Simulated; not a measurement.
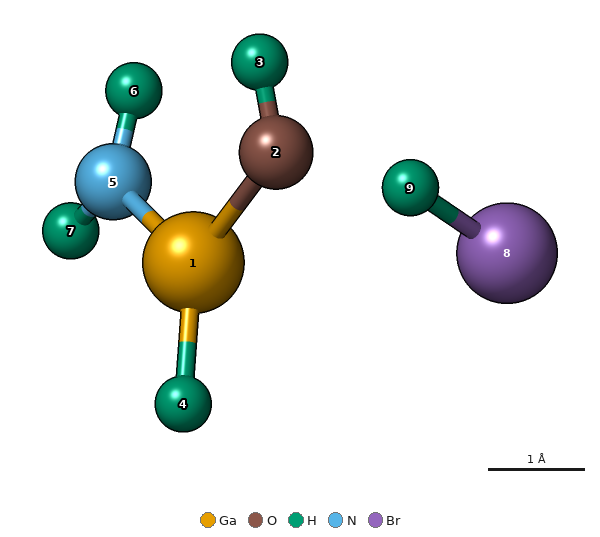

Figure 1. The starting structure (ball-and-stick view, seen at a tilt; atoms are numbered from 1 in the order of the input). Sticks mark near contacts.

GaNH₅BrO: molecular dynamics (part 1 of 5)

The run: molecular dynamics of GaNH₅BrO. Method and program: RKS B3LYP-D4/def2-SVP.

It belongs to a series of runs on one base structure; here: dynamics from the highest image of the converged band. Figures and captions count atoms from 1; the log counts them from 0 in places.

Input file:
```yaml
crystal:
  periodic: [false, false, false]
  atoms:
    - { symbol: Ga, position_ang: [-0.020133, 0.028357, -0.095994] }
    - { symbol: O, position_ang: [-0.077829, -0.065414, 1.753545] }
    - { symbol: H, position_ang: [-0.910424, -0.371537, 2.137753] }
    - { symbol: H, position_ang: [1.379761, 0.079025, -0.743215] }
    - { symbol: "N", position_ang: [-1.63068, -0.23009, -0.88812] }
    - { symbol: H, position_ang: [-2.513778, -0.136941, -0.396843] }
    - { symbol: H, position_ang: [-1.75732, -0.126165, -1.889603] }
    - { symbol: Br, position_ang: [0.166254, 2.910831, 1.476921] }
    - { symbol: H, position_ang: [0.06335, 1.463933, 1.926357] }
basis:
  gaussian: { orbitals: def2-SVP }
hamiltonian:
  xc: b3lyp
  dispersion: d4
md:
  timestep: 0.5
  n_steps: 200
  ensemble: nve
  temperature: 100.0
  initial_velocities: maxwell_boltzmann
  seed: 8139
```

Launch command:
```bash
dft run input.yaml --threads 4 --pin off --max-ram 5120MiB --backend cpu --events-out ev --progress --plain --runs-dir out
```

What the program printed:
```
Engine: dft, aarch64-unknown-linux-gnu
Functional definition: B3LYP
  parameter a0 = 0.2
  parameter ax = 0.72
  parameter ac = 0.81
  exchange = (1 - a0 - ax)*slater_x + ax*b88_x + a0*exact_x
  correlation = (1 - ac)*vwn_rpa_c + ac*lyp_c
1238 factors; integrals over basis functions are off by at most 6.0e-4 eV
mean field evaluation 1: about -126017.4459 eV, gradient 7.8e1 eV
mean field evaluation 2: about -125982.7012 eV, gradient 1.4e2 eV
mean field evaluation 4: about -126028.4116 eV, gradient 7.7e0 eV
mean field evaluation 8: about -126028.5282 eV, gradient 1.4e-1 eV
mean field evaluation 16: about -126028.5282 eV, gradient 2.4e-5 eV
mean field -126028.52822595 eV, -4631.4629870992 hartree, gradient 2.4e-5 eV, S^2 0.000000; 0 other end points of the search recorded, 0 dependent functions left out
the calculation of the forces begins
reference -126028.52849448 eV, -4631.4629969675 hartree; 43, 43 occupied and 74, 74 virtual orbitals, 1238 factors
md step     0: t =     0.00 fs  T =   100.0 K  F+E_penalty+E_count = -126028.82824674 eV  E_kin = 0.090482 eV  conserved = -126028.73776474 eV  (27 SCF iters)
these checks for a lower state are left out or cut short: starts, cluster_reference, orbital_swaps, neighbouring_geometries, increment
1238 factors; integrals over basis functions are off by at most 6.0e-4 eV
mean field -126028.52726967 eV, -4631.4629519566 hartree, gradient 6.4e-6 eV, S^2 0.000000; 0 other end points of the search recorded, 0 dependent functions left out
the calculation of the forces begins
reference -126028.52753832 eV, -4631.4629618289 hartree; 43, 43 occupied and 74, 74 virtual orbitals, 1238 factors
md step     1: t =     0.50 fs  T =    98.9 K  F+E_penalty+E_count = -126028.82727130 eV  E_kin = 0.089525 eV  conserved = -126028.73774623 eV  (25 SCF iters)
[... from here on the SCF iterations and repeated set-up lines of each step are left out, up to the last step ...]
md step     2: t =     1.00 fs  T =    96.3 K  F+E_penalty+E_count = -126028.82485280 eV  E_kin = 0.087150 eV  conserved = -126028.73770267 eV  (24 SCF iters)
md step     3: t =     1.50 fs  T =    92.9 K  F+E_penalty+E_count = -126028.82167063 eV  E_kin = 0.084018 eV  conserved = -126028.73765224 eV  (24 SCF iters)
md step     4: t =     2.00 fs  T =    89.4 K  F+E_penalty+E_count = -126028.81851485 eV  E_kin = 0.080901 eV  conserved = -126028.73761431 eV  (24 SCF iters)
md step     5: t =     2.50 fs  T =    86.6 K  F+E_penalty+E_count = -126028.81598397 eV  E_kin = 0.078383 eV  conserved = -126028.73760118 eV  (24 SCF iters)
md step     6: t =     3.00 fs  T =    84.7 K  F+E_penalty+E_count = -126028.81428986 eV  E_kin = 0.076676 eV  conserved = -126028.73761362 eV  (24 SCF iters)
md step     7: t =     3.50 fs  T =    83.6 K  F+E_penalty+E_count = -126028.81324406 eV  E_kin = 0.075603 eV  conserved = -126028.73764124 eV  (24 SCF iters)
md step     8: t =     4.00 fs  T =    82.6 K  F+E_penalty+E_count = -126028.81241671 eV  E_kin = 0.074748 eV  conserved = -126028.73766851 eV  (24 SCF iters)
md step     9: t =     4.50 fs  T =    81.5 K  F+E_penalty+E_count = -126028.81138202 eV  E_kin = 0.073701 eV  conserved = -126028.73768128 eV  (24 SCF iters)
md step    10: t =     5.00 fs  T =    79.9 K  F+E_penalty+E_count = -126028.80993757 eV  E_kin = 0.072264 eV  conserved = -126028.73767349 eV  (24 SCF iters)
md step    11: t =     5.50 fs  T =    78.0 K  F+E_penalty+E_count = -126028.80819884 eV  E_kin = 0.070549 eV  conserved = -126028.73764994 eV  (25 SCF iters)
md step    12: t =     6.00 fs  T =    76.2 K  F+E_penalty+E_count = -126028.80652748 eV  E_kin = 0.068904 eV  conserved = -126028.73762343 eV  (25 SCF iters)
md step    13: t =     6.50 fs  T =    74.8 K  F+E_penalty+E_count = -126028.80532759 eV  E_kin = 0.067718 eV  conserved = -126028.73760999 eV  (25 SCF iters)
md step    14: t =     7.00 fs  T =    74.2 K  F+E_penalty+E_count = -126028.80480040 eV  E_kin = 0.067180 eV  conserved = -126028.73762004 eV  (24 SCF iters)
md step    15: t =     7.50 fs  T =    74.2 K  F+E_penalty+E_count = -126028.80478360 eV  E_kin = 0.067130 eV  conserved = -126028.73765315 eV  (25 SCF iters)
md step    16: t =     8.00 fs  T =    74.1 K  F+E_penalty+E_count = -126028.80476327 eV  E_kin = 0.067067 eV  conserved = -126028.73769648 eV  (25 SCF iters)
md step    17: t =     8.50 fs  T =    73.3 K  F+E_penalty+E_count = -126028.80407071 eV  E_kin = 0.066340 eV  conserved = -126028.73773103 eV  (25 SCF iters)
md step    18: t =     9.00 fs  T =    71.2 K  F+E_penalty+E_count = -126028.80217587 eV  E_kin = 0.064435 eV  conserved = -126028.73774043 eV  (25 SCF iters)
md step    19: t =     9.50 fs  T =    67.7 K  F+E_penalty+E_count = -126028.79893978 eV  E_kin = 0.061221 eV  conserved = -126028.73771870 eV  (25 SCF iters)
md step    20: t =    10.00 fs  T =    63.0 K  F+E_penalty+E_count = -126028.79470647 eV  E_kin = 0.057033 eV  conserved = -126028.73767352 eV  (25 SCF iters)
md step    21: t =    10.50 fs  T =    58.1 K  F+E_penalty+E_count = -126028.79018878 eV  E_kin = 0.052568 eV  conserved = -126028.73762123 eV  (28 SCF iters)
md step    22: t =    11.00 fs  T =    53.7 K  F+E_penalty+E_count = -126028.78620620 eV  E_kin = 0.048625 eV  conserved = -126028.73758144 eV  (24 SCF iters)
md step    23: t =    11.50 fs  T =    50.6 K  F+E_penalty+E_count = -126028.78338432 eV  E_kin = 0.045817 eV  conserved = -126028.73756726 eV  (24 SCF iters)
md step    24: t =    12.00 fs  T =    49.0 K  F+E_penalty+E_count = -126028.78194876 eV  E_kin = 0.044368 eV  conserved = -126028.73758100 eV  (24 SCF iters)
md step    25: t =    12.50 fs  T =    48.7 K  F+E_penalty+E_count = -126028.78168898 eV  E_kin = 0.044075 eV  conserved = -126028.73761392 eV  (24 SCF iters)
md step    26: t =    13.00 fs  T =    49.1 K  F+E_penalty+E_count = -126028.78209384 eV  E_kin = 0.044443 eV  conserved = -126028.73765083 eV  (25 SCF iters)
md step    27: t =    13.50 fs  T =    49.6 K  F+E_penalty+E_count = -126028.78258833 eV  E_kin = 0.044911 eV  conserved = -126028.73767687 eV  (25 SCF iters)
md step    28: t =    14.00 fs  T =    49.8 K  F+E_penalty+E_count = -126028.78276604 eV  E_kin = 0.045083 eV  conserved = -126028.73768327 eV  (25 SCF iters)
md step    29: t =    14.50 fs  T =    49.6 K  F+E_penalty+E_count = -126028.78252377 eV  E_kin = 0.044853 eV  conserved = -126028.73767109 eV  (24 SCF iters)
md step    30: t =    15.00 fs  T =    49.1 K  F+E_penalty+E_count = -126028.78204557 eV  E_kin = 0.044396 eV  conserved = -126028.73764970 eV  (25 SCF iters)
md step    31: t =    15.50 fs  T =    48.6 K  F+E_penalty+E_count = -126028.78165200 eV  E_kin = 0.044018 eV  conserved = -126028.73763368 eV  (25 SCF iters)
md step    32: t =    16.00 fs  T =    48.6 K  F+E_penalty+E_count = -126028.78158282 eV  E_kin = 0.043949 eV  conserved = -126028.73763376 eV  (25 SCF iters)
md step    33: t =    16.50 fs  T =    48.8 K  F+E_penalty+E_count = -126028.78182906 eV  E_kin = 0.044177 eV  conserved = -126028.73765226 eV  (25 SCF iters)
md step    34: t =    17.00 fs  T =    49.1 K  F+E_penalty+E_count = -126028.78210146 eV  E_kin = 0.044421 eV  conserved = -126028.73768023 eV  (25 SCF iters)
md step    35: t =    17.50 fs  T =    48.9 K  F+E_penalty+E_count = -126028.78196483 eV  E_kin = 0.044262 eV  conserved = -126028.73770264 eV  (25 SCF iters)
md step    36: t =    18.00 fs  T =    47.9 K  F+E_penalty+E_count = -126028.78107067 eV  E_kin = 0.043365 eV  conserved = -126028.73770599 eV  (24 SCF iters)
md step    37: t =    18.50 fs  T =    46.1 K  F+E_penalty+E_count = -126028.77936806 eV  E_kin = 0.041683 eV  conserved = -126028.73768529 eV  (25 SCF iters)
md step    38: t =    19.00 fs  T =    43.7 K  F+E_penalty+E_count = -126028.77718169 eV  E_kin = 0.039535 eV  conserved = -126028.73764660 eV  (24 SCF iters)
md step    39: t =    19.50 fs  T =    41.5 K  F+E_penalty+E_count = -126028.77511450 eV  E_kin = 0.037510 eV  conserved = -126028.73760490 eV  (24 SCF iters)
md step    40: t =    20.00 fs  T =    40.1 K  F+E_penalty+E_count = -126028.77381692 eV  E_kin = 0.036240 eV  conserved = -126028.73757673 eV  (24 SCF iters)
md step    41: t =    20.50 fs  T =    40.0 K  F+E_penalty+E_count = -126028.77372958 eV  E_kin = 0.036157 eV  conserved = -126028.73757301 eV  (24 SCF iters)
md step    42: t =    21.00 fs  T =    41.2 K  F+E_penalty+E_count = -126028.77491191 eV  E_kin = 0.037317 eV  conserved = -126028.73759473 eV  (24 SCF iters)
md step    43: t =    21.50 fs  T =    43.5 K  F+E_penalty+E_count = -126028.77702530 eV  E_kin = 0.039392 eV  conserved = -126028.73763301 eV  (24 SCF iters)
md step    44: t =    22.00 fs  T =    46.2 K  F+E_penalty+E_count = -126028.77946955 eV  E_kin = 0.041796 eV  conserved = -126028.73767354 eV  (28 SCF iters)
md step    45: t =    22.50 fs  T =    48.5 K  F+E_penalty+E_count = -126028.78160730 eV  E_kin = 0.043905 eV  conserved = -126028.73770226 eV  (25 SCF iters)
md step    46: t =    23.00 fs  T =    50.0 K  F+E_penalty+E_count = -126028.78298395 eV  E_kin = 0.045273 eV  conserved = -126028.73771107 eV  (25 SCF iters)
md step    47: t =    23.50 fs  T =    50.6 K  F+E_penalty+E_count = -126028.78345778 eV  E_kin = 0.045758 eV  conserved = -126028.73770012 eV  (25 SCF iters)
md step    48: t =    24.00 fs  T =    50.3 K  F+E_penalty+E_count = -126028.78319702 eV  E_kin = 0.045519 eV  conserved = -126028.73767754 eV  (25 SCF iters)
md step    49: t =    24.50 fs  T =    49.6 K  F+E_penalty+E_count = -126028.78255107 eV  E_kin = 0.044895 eV  conserved = -126028.73765597 eV  (24 SCF iters)
md step    50: t =    25.00 fs  T =    48.9 K  F+E_penalty+E_count = -126028.78185513 eV  E_kin = 0.044209 eV  conserved = -126028.73764631 eV  (24 SCF iters)
md step    51: t =    25.50 fs  T =    48.2 K  F+E_penalty+E_count = -126028.78126150 eV  E_kin = 0.043609 eV  conserved = -126028.73765229 eV  (24 SCF iters)
md step    52: t =    26.00 fs  T =    47.5 K  F+E_penalty+E_count = -126028.78068211 eV  E_kin = 0.043013 eV  conserved = -126028.73766888 eV  (24 SCF iters)
md step    53: t =    26.50 fs  T =    46.6 K  F+E_penalty+E_count = -126028.77987070 eV  E_kin = 0.042187 eV  conserved = -126028.73768364 eV  (24 SCF iters)
md step    54: t =    27.00 fs  T =    45.2 K  F+E_penalty+E_count = -126028.77860551 eV  E_kin = 0.040920 eV  conserved = -126028.73768556 eV  (25 SCF iters)
md step    55: t =    27.50 fs  T =    43.3 K  F+E_penalty+E_count = -126028.77686476 eV  E_kin = 0.039195 eV  conserved = -126028.73766928 eV  (25 SCF iters)
md step    56: t =    28.00 fs  T =    41.2 K  F+E_penalty+E_count = -126028.77490491 eV  E_kin = 0.037265 eV  conserved = -126028.73763941 eV  (25 SCF iters)
md step    57: t =    28.50 fs  T =    39.3 K  F+E_penalty+E_count = -126028.77319101 eV  E_kin = 0.035583 eV  conserved = -126028.73760794 eV  (24 SCF iters)
md step    58: t =    29.00 fs  T =    38.3 K  F+E_penalty+E_count = -126028.77221150 eV  E_kin = 0.034623 eV  conserved = -126028.73758900 eV  (23 SCF iters)
md step    59: t =    29.50 fs  T =    38.3 K  F+E_penalty+E_count = -126028.77226076 eV  E_kin = 0.034669 eV  conserved = -126028.73759215 eV  (24 SCF iters)
md step    60: t =    30.00 fs  T =    39.4 K  F+E_penalty+E_count = -126028.77328917 eV  E_kin = 0.035671 eV  conserved = -126028.73761834 eV  (24 SCF iters)
md step    61: t =    30.50 fs  T =    41.1 K  F+E_penalty+E_count = -126028.77488758 eV  E_kin = 0.037228 eV  conserved = -126028.73765937 eV  (25 SCF iters)
md step    62: t =    31.00 fs  T =    42.8 K  F+E_penalty+E_count = -126028.77641432 eV  E_kin = 0.038713 eV  conserved = -126028.73770083 eV  (24 SCF iters)
md step    63: t =    31.50 fs  T =    43.6 K  F+E_penalty+E_count = -126028.77721598 eV  E_kin = 0.039487 eV  conserved = -126028.73772895 eV  (24 SCF iters)
md step    64: t =    32.00 fs  T =    43.2 K  F+E_penalty+E_count = -126028.77685119 eV  E_kin = 0.039117 eV  conserved = -126028.73773409 eV  (25 SCF iters)
md step    65: t =    32.50 fs  T =    41.5 K  F+E_penalty+E_count = -126028.77523849 eV  E_kin = 0.037523 eV  conserved = -126028.73771524 eV  (25 SCF iters)
md step    66: t =    33.00 fs  T =    38.7 K  F+E_penalty+E_count = -126028.77266990 eV  E_kin = 0.034989 eV  conserved = -126028.73768046 eV  (25 SCF iters)
md step    67: t =    33.50 fs  T =    35.4 K  F+E_penalty+E_count = -126028.76968535 eV  E_kin = 0.032042 eV  conserved = -126028.73764356 eV  (28 SCF iters)
md step    68: t =    34.00 fs  T =    32.3 K  F+E_penalty+E_count = -126028.76685745 eV  E_kin = 0.029239 eV  conserved = -126028.73761819 eV  (24 SCF iters)
md step    69: t =    34.50 fs  T =    29.8 K  F+E_penalty+E_count = -126028.76457764 eV  E_kin = 0.026965 eV  conserved = -126028.73761287 eV  (24 SCF iters)
md step    70: t =    35.00 fs  T =    28.0 K  F+E_penalty+E_count = -126028.76293424 eV  E_kin = 0.025309 eV  conserved = -126028.73762517 eV  (24 SCF iters)
md step    71: t =    35.50 fs  T =    26.6 K  F+E_penalty+E_count = -126028.76174285 eV  E_kin = 0.024098 eV  conserved = -126028.73764500 eV  (25 SCF iters)
md step    72: t =    36.00 fs  T =    25.5 K  F+E_penalty+E_count = -126028.76070201 eV  E_kin = 0.023043 eV  conserved = -126028.73765944 eV  (25 SCF iters)
md step    73: t =    36.50 fs  T =    24.2 K  F+E_penalty+E_count = -126028.75959251 eV  E_kin = 0.021933 eV  conserved = -126028.73765947 eV  (25 SCF iters)
md step    74: t =    37.00 fs  T =    23.0 K  F+E_penalty+E_count = -126028.75841679 eV  E_kin = 0.020772 eV  conserved = -126028.73764440 eV  (25 SCF iters)
md step    75: t =    37.50 fs  T =    21.9 K  F+E_penalty+E_count = -126028.75740956 eV  E_kin = 0.019788 eV  conserved = -126028.73762206 eV  (25 SCF iters)
md step    76: t =    38.00 fs  T =    21.3 K  F+E_penalty+E_count = -126028.75691673 eV  E_kin = 0.019312 eV  conserved = -126028.73760490 eV  (24 SCF iters)
md step    77: t =    38.50 fs  T =    21.7 K  F+E_penalty+E_count = -126028.75720248 eV  E_kin = 0.019599 eV  conserved = -126028.73760396 eV  (24 SCF iters)
md step    78: t =    39.00 fs  T =    22.8 K  F+E_penalty+E_count = -126028.75827822 eV  E_kin = 0.020655 eV  conserved = -126028.73762326 eV  (24 SCF iters)
md step    79: t =    39.50 fs  T =    24.5 K  F+E_penalty+E_count = -126028.75983866 eV  E_kin = 0.022180 eV  conserved = -126028.73765828 eV  (24 SCF iters)
md step    80: t =    40.00 fs  T =    26.1 K  F+E_penalty+E_count = -126028.76133773 eV  E_kin = 0.023641 eV  conserved = -126028.73769648 eV  (24 SCF iters)
md step    81: t =    40.50 fs  T =    27.0 K  F+E_penalty+E_count = -126028.76217992 eV  E_kin = 0.024457 eV  conserved = -126028.73772336 eV  (25 SCF iters)
md step    82: t =    41.00 fs  T =    26.8 K  F+E_penalty+E_count = -126028.76194633 eV  E_kin = 0.024218 eV  conserved = -126028.73772826 eV  (24 SCF iters)
md step    83: t =    41.50 fs  T =    25.3 K  F+E_penalty+E_count = -126028.76056346 eV  E_kin = 0.022855 eV  conserved = -126028.73770826 eV  (25 SCF iters)
md step    84: t =    42.00 fs  T =    22.9 K  F+E_penalty+E_count = -126028.75834747 eV  E_kin = 0.020677 eV  conserved = -126028.73767069 eV  (25 SCF iters)
md step    85: t =    42.50 fs  T =    20.2 K  F+E_penalty+E_count = -126028.75589695 eV  E_kin = 0.018269 eV  conserved = -126028.73762822 eV  (25 SCF iters)
md step    86: t =    43.00 fs  T =    18.0 K  F+E_penalty+E_count = -126028.75388093 eV  E_kin = 0.016285 eV  conserved = -126028.73759637 eV  (24 SCF iters)
md step    87: t =    43.50 fs  T =    16.8 K  F+E_penalty+E_count = -126028.75279846 eV  E_kin = 0.015212 eV  conserved = -126028.73758601 eV  (24 SCF iters)
md step    88: t =    44.00 fs  T =    16.8 K  F+E_penalty+E_count = -126028.75281473 eV  E_kin = 0.015216 eV  conserved = -126028.73759828 eV  (25 SCF iters)
md step    89: t =    44.50 fs  T =    17.8 K  F+E_penalty+E_count = -126028.75374320 eV  E_kin = 0.016118 eV  conserved = -126028.73762492 eV  (25 SCF iters)
md step    90: t =    45.00 fs  T =    19.4 K  F+E_penalty+E_count = -126028.75517286 eV  E_kin = 0.017520 eV  conserved = -126028.73765265 eV  (28 SCF iters)
md step    91: t =    45.50 fs  T =    21.0 K  F+E_penalty+E_count = -126028.75667380 eV  E_kin = 0.019004 eV  conserved = -126028.73766949 eV  (25 SCF iters)
md step    92: t =    46.00 fs  T =    22.4 K  F+E_penalty+E_count = -126028.75798211 eV  E_kin = 0.020312 eV  conserved = -126028.73767038 eV  (25 SCF iters)
md step    93: t =    46.50 fs  T =    23.7 K  F+E_penalty+E_count = -126028.75908007 eV  E_kin = 0.021422 eV  conserved = -126028.73765855 eV  (25 SCF iters)
md step    94: t =    47.00 fs  T =    24.9 K  F+E_penalty+E_count = -126028.76014409 eV  E_kin = 0.022500 eV  conserved = -126028.73764409 eV  (25 SCF iters)
md step    95: t =    47.50 fs  T =    26.3 K  F+E_penalty+E_count = -126028.76139184 eV  E_kin = 0.023754 eV  conserved = -126028.73763764 eV  (25 SCF iters)
md step    96: t =    48.00 fs  T =    27.9 K  F+E_penalty+E_count = -126028.76291333 eV  E_kin = 0.025268 eV  conserved = -126028.73764530 eV  (25 SCF iters)
md step    97: t =    48.50 fs  T =    29.7 K  F+E_penalty+E_count = -126028.76457467 eV  E_kin = 0.026908 eV  conserved = -126028.73766649 eV  (25 SCF iters)
md step    98: t =    49.00 fs  T =    31.3 K  F+E_penalty+E_count = -126028.76604183 eV  E_kin = 0.028351 eV  conserved = -126028.73769126 eV  (25 SCF iters)
md step    99: t =    49.50 fs  T =    32.3 K  F+E_penalty+E_count = -126028.76692546 eV  E_kin = 0.029218 eV  conserved = -126028.73770744 eV  (25 SCF iters)
md step   100: t =    50.00 fs  T =    32.3 K  F+E_penalty+E_count = -126028.76697115 eV  E_kin = 0.029266 eV  conserved = -126028.73770519 eV  (25 SCF iters)
md step   101: t =    50.50 fs  T =    31.5 K  F+E_penalty+E_count = -126028.76621191 eV  E_kin = 0.028530 eV  conserved = -126028.73768202 eV  (25 SCF iters)
md step   102: t =    51.00 fs  T =    30.2 K  F+E_penalty+E_count = -126028.76500858 eV  E_kin = 0.027364 eV  conserved = -126028.73764430 eV  (25 SCF iters)
md step   103: t =    51.50 fs  T =    29.1 K  F+E_penalty+E_count = -126028.76395078 eV  E_kin = 0.026346 eV  conserved = -126028.73760496 eV  (24 SCF iters)
md step   104: t =    52.00 fs  T =    28.8 K  F+E_penalty+E_count = -126028.76365052 eV  E_kin = 0.026071 eV  conserved = -126028.73757926 eV  (24 SCF iters)
md step   105: t =    52.50 fs  T =    29.8 K  F+E_penalty+E_count = -126028.76450699 eV  E_kin = 0.026929 eV  conserved = -126028.73757755 eV  (24 SCF iters)
md step   106: t =    53.00 fs  T =    32.0 K  F+E_penalty+E_count = -126028.76654650 eV  E_kin = 0.028946 eV  conserved = -126028.73760058 eV  (25 SCF iters)
md step   107: t =    53.50 fs  T =    35.1 K  F+E_penalty+E_count = -126028.76941161 eV  E_kin = 0.031773 eV  conserved = -126028.73763888 eV  (25 SCF iters)
md step   108: t =    54.00 fs  T =    38.5 K  F+E_penalty+E_count = -126028.77250826 eV  E_kin = 0.034831 eV  conserved = -126028.73767696 eV  (24 SCF iters)
md step   109: t =    54.50 fs  T =    41.5 K  F+E_penalty+E_count = -126028.77524585 eV  E_kin = 0.037545 eV  conserved = -126028.73770055 eV  (25 SCF iters)
md step   110: t =    55.00 fs  T =    43.7 K  F+E_penalty+E_count = -126028.77726136 eV  E_kin = 0.039559 eV  conserved = -126028.73770215 eV  (25 SCF iters)
```

Run time: the B3LYP-D4/def2-SVP dynamics run behind this (9 atoms in its input) took 7.1 min of wall time on 4 threads of Arm Neoverse V2, with a peak memory of 0.31 GiB. The host was shared, so the time is rough. The program was a development build.
